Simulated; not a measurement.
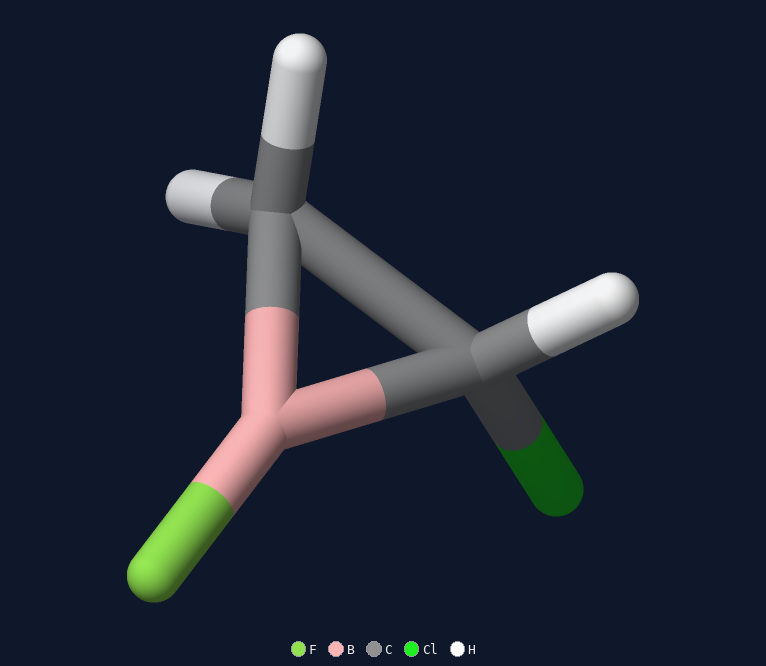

The picture shows the input geometry.

The calculation was set up as follows.

```yaml
crystal:
  periodic: [false, false, false]
  atoms:
    - {symbol: F, position_ang: [-1.781113, -0.699583, 1.290432]}
    - {symbol: B, position_ang: [-0.726152, -0.420052, 0.576950]}
    - {symbol: C, position_ang: [0.706106, 0.062801, 0.524634]}
    - {symbol: C, position_ang: [-0.152087, -0.070047, -0.784642]}
    - {symbol: Cl, position_ang: [-0.663505, 1.397553, -1.609829]}
    - {symbol: H, position_ang: [1.576204, -0.585856, 0.553616]}
    - {symbol: H, position_ang: [0.919346, 1.069753, 0.878982]}
    - {symbol: H, position_ang: [0.213402, -0.811668, -1.485843]}
basis:
  gaussian: {orbitals: "6-31G*"}
hamiltonian: {xc: {name: revPBE}}
md: {timestep: 1 fs, n_steps: 50, ensemble: nvt_langevin, temperature: 300, initial_velocities: maxwell_boltzmann, friction: 0.01, seed: 710}
```

It was started with:

```sh
dft run in.yaml --threads 2 --pin off --events-out ev --progress --plain --max-ram 4352MiB
```

Result (its end):

```
mean field -18033.93266331 eV, -662.7348015382 hartree, gradient 1.3e-5 eV, S^2 0.000000; 1 other end points of the search recorded, 0 dependent functions left out
the calculation of the forces begins
reference -18033.93269034 eV, -662.7348025314 hartree; 23, 23 occupied and 62, 62 virtual orbitals, 954 factors
md step    50: t =    50.00 fs  T =   161.6 K  F+E_penalty+E_count = -18033.93266331 eV  E_kin = 0.167122 eV  (49 SCF iters)
Total energy: -18033.93269034 eV, -662.7348025314 hartree
Atom 0 at    -1.827633    -0.615301     1.425113 Å, force     0.243780    -0.069386    -0.193058 eV/Å
Atom 1 at    -0.769589    -0.403408     0.642887 Å, force     0.115555     0.587651     1.303826 eV/Å
Atom 2 at     0.725079     0.116471     0.563407 Å, force    -0.988269     0.996751     0.541009 eV/Å
Atom 3 at    -0.225903    -0.016144    -0.694025 Å, force     0.787286    -0.518758    -1.056444 eV/Å
Atom 4 at    -0.634773     1.371331    -1.750410 Å, force    -0.062719     0.004063    -0.047149 eV/Å
Atom 5 at     1.660438    -0.438361     0.580423 Å, force     0.257134    -0.151356    -0.196896 eV/Å
Atom 6 at     0.859446     1.187367     0.942029 Å, force    -0.240676    -1.169562    -0.199898 eV/Å
Atom 7 at     0.112132    -0.894618    -1.282518 Å, force    -0.112091     0.320598    -0.151391 eV/Å
Dipole moment:     0.235125    -0.272017     0.171078 e Å
```

The calculation finished and met its thresholds.

The run behind this (8 atoms in its input) took 64 s of wall time on 2 threads of Arm Neoverse V1. The host was shared with other jobs. The program was a development build.
